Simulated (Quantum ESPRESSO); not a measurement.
# 2H-WTe2, 1 layer: a series in biaxial strain, part 3 of 7

Aim: how the results for 2H-WTe2, 1 layer change with biaxial strain.

Quantum ESPRESSO 7.5; plane-wave DFT, PBE, GBRV ultrasoft pseudopotentials.

So far. Step 2 (Variable-cell relaxation of the reference):  The last row is no step: it is a fresh SCF in the final cell with a new plane-wave basis, -1 meV from the row before. Step 3 (Relaxing the ions, -4 %): The relaxation lowers the energy by 19 meV an atom.

## (5) Potential by pp.x, -4 %

plot_num = 11 writes the bare and Hartree potential, from which vacuum levels or, in a crystal, the mean potential are read.

m0.pot.in reads:

```
&inputpp
  prefix = 'm0.scf'
  outdir = './out'
  filplot = 'm0.pot.dat'
  plot_num = 11
/
```

The run is started by

```sh
> OMP_NUM_THREADS=1 mpirun -n 4 pp.x -in m0.pot.in > m0.pot.out
```

What it wrote:

```text
[banner, memory and clock lines left out]
Program POST-PROC v.7.5 starts

          URL

     ./out/m0.scf.save/

     IMPORTANT: XC functional enforced from input :
     Exchange-correlation= PBE
                           (   1   4   3   4   0   0   0)
     Any further DFT definition will be discarded
     Please, verify this is what you really want

     negative rho (up, down):  6.923E-02 0.000E+00

     Calling punch_plot, plot_num =  11
     Writing data to file  m0.pot.dat
     Message from routine chdens:
     namelist plot not found or invalid, exiting
```

Elapsed: 1.1 s, on 4 MPI ranks of Arm Neoverse V1, shared host; peak memory 0.13 GiB.

This step gave:

* slope of the potential above: 2.01e-4 eV/Å
* upper vacuum line continued to the top atoms, over the valence top: 4.499 eV
* slope of the potential below: -1.72e-4 eV/Å
* lower vacuum line continued to the bottom atoms, over the valence top: 4.499 eV
* vacuum level at the upper face over the valence top of the mesh: 4.500 eV
* vacuum level at the lower face over the valence top of the mesh: 4.500 eV

Electrostatic potential energy of an electron; zero at the highest filled level of the SCF mesh. The potential energy, planar mean by z:

```tsv
z (Å)	potential energy, planar mean (eV)
0	4.50
2	4.50
4	4.50
6	3.73
8	14.4
10	-7.15
12	5.90
14	4.45
16	4.50
18	4.50
```

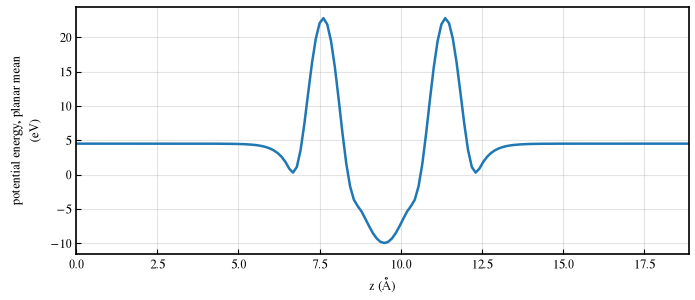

Potential energy, planar mean against z.

## (6) Bands along a path, -4 %

Bands along a path place the edges.

m0.bands.in reads:

```
&control
  prefix = 'm0.bands'
  outdir = './out'
  pseudo_dir = './pseudo'
  calculation = 'bands'
/
&system
  ibrav = 0
  nat = 3
  ntyp = 2
  ecutwfc = 40
  ecutrho = 200
  occupations = 'smearing'
  smearing = 'fd'
  degauss = 0.002
  nbnd = 19
/
&electrons
  conv_thr = 1e-07
  mixing_beta = 0.4
  electron_maxstep = 120
  mixing_mode = 'plain'
/
ATOMIC_SPECIES
  Te  127.6000  te_pbe_v1.uspp.F.UPF
  W   183.8400  w_pbe_v1.2.uspp.F.UPF
CELL_PARAMETERS angstrom
  3.42456672000000 0.00000000000000 0.00000000000000
  -1.71228336000000 2.96576177664000 0.00000000000000
  0.00000000000000 0.00000000000000 18.98363184400000
ATOMIC_POSITIONS crystal
  Te  0.333333333300 0.666666666700 0.400984918100
  W   0.000000000000 0.000000000000 0.500000000000
  Te  0.333333333300 0.666666666700 0.599015081900
K_POINTS crystal_b
4
  0.0000000000 0.0000000000 0.0000000000 12
  0.5000000000 0.0000000000 0.0000000000 12
  0.3333333333 0.3333333333 0.0000000000 12
  0.0000000000 0.0000000000 0.0000000000 1
```

The run is started by

```sh
> cp -r out/m0.scf.save out/m0.bands.save
> cp out/m0.scf.xml out/m0.bands.xml
> OMP_NUM_THREADS=1 mpirun -n 4 pw.x -nk 4 -in m0.bands.in > m0.bands.out
```

What it wrote:

```text
[banner, memory and clock lines left out]
Program PWSCF v.7.5 starts

          URL

     Atomic positions and unit cell read from directory:
     ./out/m0.bands.save/

     Message from routine setup:
     using ibrav=0 with symmetry is DISCOURAGED, use correct ibrav instead

     G-vector sticks info

     bravais-lattice index     =            0
     lattice parameter (alat)  =       6.4715  a.u.
     unit-cell volume          =    1301.1213 (a.u.)^3
     number of atoms/cell      =            3
     number of atomic types    =            2
     number of electrons       =        26.00
     number of Kohn-Sham states=           19
     kinetic-energy cutoff     =      40.0000  Ry
     charge density cutoff     =     200.0000  Ry
     Exchange-correlation= SLA  PW   PBE  PBE
                           (   1   4   3   4   0   0   0)

     celldm(1)=   6.471493  celldm(2)=   0.000000  celldm(3)=   0.000000
     celldm(4)=   0.000000  celldm(5)=   0.000000  celldm(6)=   0.000000

     crystal axes: (cart. coord. in units of alat)
               a(1) = (   1.000000   0.000000   0.000000 )
               a(2) = (  -0.500000   0.866025   0.000000 )
               a(3) = (   0.000000   0.000000   5.543367 )

     reciprocal axes: (cart. coord. in units 2 pi/alat)
               b(1) = (  1.000000  0.577350 -0.000000 )
               b(2) = (  0.000000  1.154701  0.000000 )
               b(3) = (  0.000000 -0.000000  0.180396 )

     PseudoPot. # 1 for Te read from file:
     ./pseudo/te_pbe_v1.uspp.F.UPF
     Pseudo is Ultrasoft + core correction, Zval =  6.0
     Generated by new atomic code, or converted to UPF format
     Using radial grid of  891 points,  5 beta functions with:
                l(1) =   0
                l(2) =   0
                l(3) =   1
                l(4) =   1
                l(5) =   2
     Q(r) pseudized with  6 coefficients,  rinner =    1.800   1.800   1.800
                                                       1.800   1.800

     PseudoPot. # 2 for W  read from file:
     ./pseudo/w_pbe_v1.2.uspp.F.UPF
     Pseudo is Ultrasoft + core correction, Zval = 14.0
     Generated by new atomic code, or converted to UPF format
     Using radial grid of  923 points,  8 beta functions with:
                l(1) =   0
                l(2) =   0
                l(3) =   0
                l(4) =   1
                l(5) =   1
                l(6) =   2
                l(7) =   2
                l(8) =   3
     Q(r) pseudized with  6 coefficients,  rinner =    1.350   1.350   1.350
                                                       1.350   1.350   1.350
                                                       1.350

     atomic species   valence    mass     pseudopotential
     Te                6.00   127.60000     Te( 1.00)
     W                14.00   183.84000     W ( 1.00)

     12 Sym. Ops. (no inversion) found

   Cartesian axes

     site n.     atom                  positions (alat units)
         1        Te     tau(   1) = (  -0.0000000   0.5773503   2.2228068  )
         2        W      tau(   2) = (   0.0000000   0.0000000   2.7716837  )
         3        Te     tau(   3) = (  -0.0000000   0.5773503   3.3205607  )

     number of k points=    37  Fermi-Dirac smearing, width (Ry)=  0.0020
                       cart. coord. in units 2pi/alat
        k(    1) = (   0.0000000   0.0000000   0.0000000), wk =   0.0540541
        k(    2) = (   0.0416667   0.0240563   0.0000000), wk =   0.0540541
        k(    3) = (   0.0833333   0.0481125   0.0000000), wk =   0.0540541
        k(    4) = (   0.1250000   0.0721688   0.0000000), wk =   0.0540541
        k(    5) = (   0.1666667   0.0962250   0.0000000), wk =   0.0540541
        k(    6) = (   0.2083333   0.1202813   0.0000000), wk =   0.0540541
        k(    7) = (   0.2500000   0.1443376   0.0000000), wk =   0.0540541
        k(    8) = (   0.2916667   0.1683938   0.0000000), wk =   0.0540541
        k(    9) = (   0.3333333   0.1924501   0.0000000), wk =   0.0540541
        k(   10) = (   0.3750000   0.2165064   0.0000000), wk =   0.0540541
        k(   11) = (   0.4166667   0.2405626   0.0000000), wk =   0.0540541
        k(   12) = (   0.4583333   0.2646189   0.0000000), wk =   0.0540541
        k(   13) = (   0.5000000   0.2886751   0.0000000), wk =   0.0540541
        k(   14) = (   0.4861111   0.3127314   0.0000000), wk =   0.0540541
        k(   15) = (   0.4722222   0.3367877   0.0000000), wk =   0.0540541
        k(   16) = (   0.4583333   0.3608439   0.0000000), wk =   0.0540541
        k(   17) = (   0.4444444   0.3849002   0.0000000), wk =   0.0540541
        k(   18) = (   0.4305556   0.4089564   0.0000000), wk =   0.0540541
        k(   19) = (   0.4166667   0.4330127   0.0000000), wk =   0.0540541
        k(   20) = (   0.4027778   0.4570690   0.0000000), wk =   0.0540541
        k(   21) = (   0.3888889   0.4811252   0.0000000), wk =   0.0540541
        k(   22) = (   0.3750000   0.5051815   0.0000000), wk =   0.0540541
        k(   23) = (   0.3611111   0.5292377   0.0000000), wk =   0.0540541
        k(   24) = (   0.3472222   0.5532940   0.0000000), wk =   0.0540541
        k(   25) = (   0.3333333   0.5773503   0.0000000), wk =   0.0540541
        k(   26) = (   0.3055556   0.5292377   0.0000000), wk =   0.0540541
        k(   27) = (   0.2777778   0.4811252   0.0000000), wk =   0.0540541
        k(   28) = (   0.2500000   0.4330127   0.0000000), wk =   0.0540541
        k(   29) = (   0.2222222   0.3849002   0.0000000), wk =   0.0540541
        k(   30) = (   0.1944444   0.3367877   0.0000000), wk =   0.0540541
        k(   31) = (   0.1666667   0.2886751   0.0000000), wk =   0.0540541
        k(   32) = (   0.1388889   0.2405626   0.0000000), wk =   0.0540541
        k(   33) = (   0.1111111   0.1924501   0.0000000), wk =   0.0540541
        k(   34) = (   0.0833333   0.1443376   0.0000000), wk =   0.0540541
        k(   35) = (   0.0555556   0.0962250   0.0000000), wk =   0.0540541
        k(   36) = (   0.0277778   0.0481125   0.0000000), wk =   0.0540541
        k(   37) = (   0.0000000   0.0000000   0.0000000), wk =   0.0540541

     Dense  grid:    62303 G-vectors     FFT dimensions: (  30,  30, 162)

     Smooth grid:    44371 G-vectors     FFT dimensions: (  27,  27, 150)

     The potential is recalculated from file :
     ./out/m0.bands.save/charge-density

     negative rho (up, down):  6.923E-02 0.000E+00
     Starting wfcs are   21 randomized atomic wfcs

     Band Structure Calculation
     Davidson diagonalization with overlap

     ethr =  3.85E-10,  avg # of iterations = 41.4

     End of band structure calculation

          k = 0.0000 0.0000 0.0000 (  5605 PWs)   bands (ev):

[...]
4.9589   5.2720   5.6404

          k = 0.1667 0.0962 0.0000 (  5587 PWs)   bands (ev):

   -72.6158 -36.8861 -36.7729 -36.7453 -11.6439 -10.7357  -4.1631  -1.5330
    -1.2590   0.1610   0.1757   0.2144   0.4050   3.2306   3.7909   4.2143
     5.0635   5.4494   5.8593

          k = 0.2083 0.1203 0.0000 (  5581 PWs)   bands (ev):

   -72.6151 -36.8828 -36.7903 -36.7494 -11.4044 -10.5680  -3.9049  -1.7538
    -1.7414  -0.0908  -0.0491   0.3406   0.3426   2.8902   3.7200   3.9595
     5.1527   5.6655   6.1303

          k = 0.2500 0.1443 0.0000 (  5595 PWs)   bands (ev):

   -72.6144 -36.8795 -36.8089 -36.7541 -11.1234 -10.3730  -3.6311  -2.2830
    -2.0421  -0.3749  -0.2689   0.2263   0.5328   2.7178   3.7395   3.7743
     5.2179   5.9054   6.4429

          k = 0.2917 0.1684 0.0000 (  5573 PWs)   bands (ev):

   -72.6137 -36.8758 -36.8273 -36.7585 -10.8103 -10.1585  -3.4341  -2.7521
    -2.4314  -0.5848  -0.4709   0.0936   0.7202   2.6985   3.5736   3.9148
     5.2585   6.1246   6.7712

          k = 0.3333 0.1925 0.0000 (  5553 PWs)   bands (ev):

   -72.6130 -36.8723 -36.8443 -36.7627 -10.4792  -9.9364  -3.6548  -2.8643
    -2.8210  -0.7179  -0.6461   0.0024   0.8836   2.7834   3.4729   4.1018
     5.2789   6.1242   6.8134

          k = 0.3750 0.2165 0.0000 (  5550 PWs)   bands (ev):

   -72.6125 -36.8696 -36.8589 -36.7662 -10.1518  -9.7233  -4.1277  -3.2804
    -2.6515  -0.7960  -0.7882  -0.0057   1.0081   2.9237   3.4363   4.2976
     5.2855   5.6991   6.9517

          k = 0.4167 0.2406 0.0000 (  5550 PWs)   bands (ev):

   -72.6120 -36.8701 -36.8675 -36.7689  -9.8612  -9.5416  -4.5601  -3.6251
    -2.5119  -0.8925  -0.8390   0.0673   1.0892   3.0816   3.4462   4.4659
     5.1700   5.2850   6.9115

          k = 0.4583 0.2646 0.0000 (  5536 PWs)   bands (ev):

   -72.6117 -36.8771 -36.8661 -36.7706  -9.6533  -9.4170  -4.8611  -3.8537
    -2.4350  -0.9562  -0.8601   0.1665   1.1321   3.2229   3.4721   4.5769
     4.7471   5.2825   6.8750

          k = 0.5000 0.2887 0.0000 (  5522 PWs)   bands (ev):

   -72.6116 -36.8793 -36.8656 -36.7711  -9.5765  -9.3724  -4.9699  -3.9340
    -2.4117  -0.9776  -0.8663   0.2125   1.1451   3.2872   3.4847   4.5775
     4.6152   5.2813   6.8730

          k = 0.4861 0.3127 0.0000 (  5520 PWs)   bands (ev):

   -72.6116 -36.8789 -36.8655 -36.7718  -9.5710  -9.3681  -4.9597  -3.9296
    -2.4068  -1.0132  -0.8534   0.1664   1.1230   3.2987   3.4992   4.5865
     4.6380   5.1606   7.0191

          k = 0.4722 0.3368 0.0000 (  5520 PWs)   bands (ev):

   -72.6116 -36.8780 -36.8654 -36.7738  -9.5545  -9.3557  -4.9292  -3.9167
    -2.3927  -1.0987  -0.8340   0.0256   1.0746   3.3152   3.5497   4.6119
     4.6966   4.8948   7.3571

          k = 0.4583 0.3608 0.0000 (  5522 PWs)   bands (ev):

   -72.6116 -36.8764 -36.8650 -36.7770  -9.5277  -9.3354  -4.8788  -3.8960
    -2.3709  -1.2175  -0.8195  -0.2060   1.0316   3.3155   3.6337   4.5421
     4.6510   4.8377   7.7077

          k = 0.4444 0.3849 0.0000 (  5542 PWs)   bands (ev):

   -72.6115 -36.8743 -36.8648 -36.7818  -9.4914  -9.3081  -4.8091  -3.8687
    -2.3441  -1.3612  -0.8103  -0.5071   1.0100   3.2995   3.7306   4.2306
     4.7025   4.9748   7.8934

          k = 0.4306 0.4090 0.0000 (  5536 PWs)   bands (ev):

   -72.6114 -36.8715 -36.8642 -36.7872  -9.4472  -9.2749  -4.7211  -3.8366
    -2.3173  -1.5210  -0.8472  -0.8056   1.0113   3.2706   3.8247   3.9388
     4.7667   5.1409   7.9765

          k = 0.4167 0.4330 0.0000 (  5536 PWs)   bands (ev):

   -72.6113 -36.8680 -36.8638 -36.7934  -9.3968  -9.2375  -4.6161  -3.8024
    -2.2996  -1.6868  -1.1949  -0.8052   1.0331   3.2281   3.6807   3.9110
     4.8444   5.3219   7.9608

          k = 0.4028 0.4571 0.0000 (  5540 PWs)   bands (ev):

   -72.6112 -36.8641 -36.8632 -36.8004  -9.3428  -9.1978  -4.4963  -3.7693
    -2.3110  -1.8475  -1.5136  -0.8093   1.0726   3.1711   3.4622   3.9914
     4.9336   5.5068   7.6321

          k = 0.3889 0.4811 0.0000 (  5540 PWs)   bands (ev):

   -72.6112 -36.8629 -36.8597 -36.8076  -9.2882  -9.1582  -4.3651  -3.7413
    -2.3937  -1.9924  -1.7478  -0.8175   1.1266   3.1006   3.2857   4.0705
     5.0287   5.6847   7.2793

          k = 0.3750 0.5052 0.0000 (  5540 PWs)   bands (ev):

   -72.6111 -36.8625 -36.8549 -36.8149  -9.2370  -9.1216  -4.2286  -3.7220
    -2.5733  -2.1112  -1.8585  -0.8287   1.1898   3.0222   3.1522   4.1503
     5.1193   5.8440   6.9540

          k = 0.3611 0.5292 0.0000 (  5540 PWs)   bands (ev):

   -72.6110 -36.8623 -36.8500 -36.8217  -9.1937  -9.0912  -4.0986  -3.7132
    -2.7878  -2.1964  -1.8898  -0.8410   1.2528   2.9469   3.0605   4.2278
     5.1903   5.9720   6.6884

          k = 0.3472 0.5533 0.0000 (  5538 PWs)   bands (ev):

   -72.6110 -36.8620 -36.8455 -36.8276  -9.1635  -9.0705  -3.9983  -3.7130
    -2.9572  -2.2450  -1.8937  -0.8513   1.3017   2.8906   3.0084   4.2916
     5.2259   6.0561   6.5158

          k = 0.3333 0.5774 0.0000 (  5538 PWs)   bands (ev):

   -72.6110 -36.8620 -36.8432 -36.8303  -9.1522  -9.0628  -3.9605  -3.7149
    -3.0213  -2.2599  -1.8925  -0.8557   1.3209   2.8693   2.9920   4.3195
     5.2299   6.0855   6.4585

          k = 0.3056 0.5292 0.0000 (  5538 PWs)   bands (ev):

   -72.6110 -36.8623 -36.8488 -36.8226  -9.2070  -9.0985  -4.0440  -3.6867
    -2.8186  -2.2175  -1.9068  -0.8292   1.2432   2.9430   3.0470   4.1830
     5.3092   5.9728   6.6324

          k = 0.2778 0.4811 0.0000 (  5534 PWs)   bands (ev):

   -72.6113 -36.8634 -36.8535 -36.8105  -9.3845  -9.2123  -4.0773  -3.5588
    -2.4412  -2.1311  -1.9437  -0.7323   1.0793   3.0159   3.1803   3.9279
     5.6002   5.6998   7.0264

          k = 0.2500 0.4330 0.0000 (  5529 PWs)   bands (ev):

   -72.6116 -36.8654 -36.8529 -36.7981  -9.6756  -9.3990  -3.9348  -3.2991
    -2.3037  -2.0339  -1.7609  -0.5602   0.9517   2.8605   3.3386   3.7902
     5.3923   6.0608   7.4815

          k = 0.2222 0.3849 0.0000 (  5541 PWs)   bands (ev):

   -72.6122 -36.8684 -36.8469 -36.7862 -10.0417  -9.6380  -3.6319  -2.9168
    -2.5183  -1.9209  -1.2993  -0.3378   0.9130   2.5875   3.4642   3.6785
     5.1543   6.6426   7.2398

          k = 0.1944 0.3368 0.0000 (  5573 PWs)   bands (ev):

   -72.6129 -36.8718 -36.8357 -36.7753 -10.4382  -9.9027  -3.2580  -2.7907
    -2.4601  -1.7567  -0.8186  -0.1028   0.9090   2.4131   3.5157   3.5291
     5.0427   6.7471   7.2430

          k = 0.1667 0.2887 0.0000 (  5579 PWs)   bands (ev):

   -72.6137 -36.8758 -36.8200 -36.7652 -10.8291 -10.1689  -3.3228  -2.5853
    -2.0462  -1.4516  -0.3858   0.1120   0.8242   2.4671   3.4294   3.5127
     5.0367   6.3174   6.8442

          k = 0.1389 0.2406 0.0000 (  5587 PWs)   bands (ev):

   -72.6146 -36.8801 -36.8014 -36.7565 -11.1889 -10.4175  -3.6684  -2.0585
    -1.7789  -0.9485  -0.0536   0.2889   0.6472   2.7135   3.5075   3.5267
     5.0592   5.9386   6.4248

          k = 0.1111 0.1925 0.0000 (  5595 PWs)   bands (ev):

   -72.6154 -36.8841 -36.7820 -36.7495 -11.5006 -10.6351  -4.0021  -1.5902
    -1.5120  -0.3840   0.1046   0.4274   0.4833   3.0601   3.6275   3.8142
     5.0467   5.6201   6.0560

          k = 0.0833 0.1443 0.0000 (  5611 PWs)   bands (ev):

   -72.6161 -36.8880 -36.7640 -36.7439 -11.7529 -10.8122  -4.2842  -1.4383
    -1.0048   0.0465   0.1144   0.4287   0.5388   3.5197   3.8596   4.2312
     4.9806   5.3670   5.7510

          k = 0.0556 0.0962 0.0000 (  5595 PWs)   bands (ev):

   -72.6167 -36.8906 -36.7492 -36.7399 -11.9381 -10.9426  -4.4966  -1.3234
    -0.5855  -0.0796   0.4083   0.4727   0.6326   4.0726   4.2150   4.6107
     4.8805   5.1814   5.5262

          k = 0.0278 0.0481 0.0000 (  5619 PWs)   bands (ev):

   -72.6171 -36.8923 -36.7402 -36.7376 -12.0511 -11.0222  -4.6282  -1.2523
    -0.3040  -0.1713   0.3851   0.6710   0.7034   4.5835   4.6062   4.7891
     4.8614   5.0577   5.3902

          k = 0.0000 0.0000 0.0000 (  5605 PWs)   bands (ev):

   -72.6172 -36.8928 -36.7368 -36.7368 -12.0890 -11.0490  -4.6727  -1.2283
    -0.2035  -0.2035   0.3744   0.7315   0.7315   4.7520   4.7520   4.9249
     4.9467   4.9467   5.3434

     XML data file, pseudopotentials, collected wavefunctions

                                        0.00s GPU  (     470 calls)
```

Wall time 18 s (4 MPI ranks); peak memory 0.32 GiB.

Numbers from this step:

- conduction bottom, on the run's zero: 2.413 eV
- gap by band count: 1.092 eV

Band numbers count within the set of bands kept for display. Electronic bands along the path, in eV, zero at the highest filled level of the SCF mesh; v1 is the highest filled band, c1 the lowest empty one:

```tsv
point	v4	v3	v2	v1	c1	c2	c3	c4
Γ	-1.52	-0.95	-0.59	-0.59	3.43	3.43	3.60	3.63
M	-2.30	-2.19	-1.11	-0.18	1.97	2.16	3.26	3.29
K	-3.58	-3.21	-2.18	0.00	1.55	1.67	3.00	3.91
Γ	-1.52	-0.95	-0.59	-0.59	3.43	3.43	3.60	3.63
```

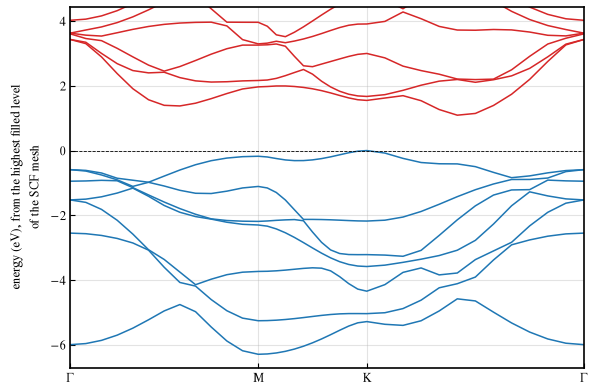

Electronic bands along the path; lines of filled and empty bands in two colours.

Along this path the valence top lies at K and the conduction bottom between K and Γ.

(Continued in part 4 of 7.)

[Logs are printed without paths, hosts, clocks, repeated set-up lines and the standing remarks that a program may print on its own settings, such as how far it seeks lower states.]

[Hosts, paths, dates, database ids (printed as entryN), source tags and the programs' standing remarks are cut or masked in the printed files.]

[Maps of the electrostatic potential energy from the unnamed code leave out the sawtooth potential of an applied field or a dipole correction, so their vacuum need not be flat; planar profiles and work functions include it.]
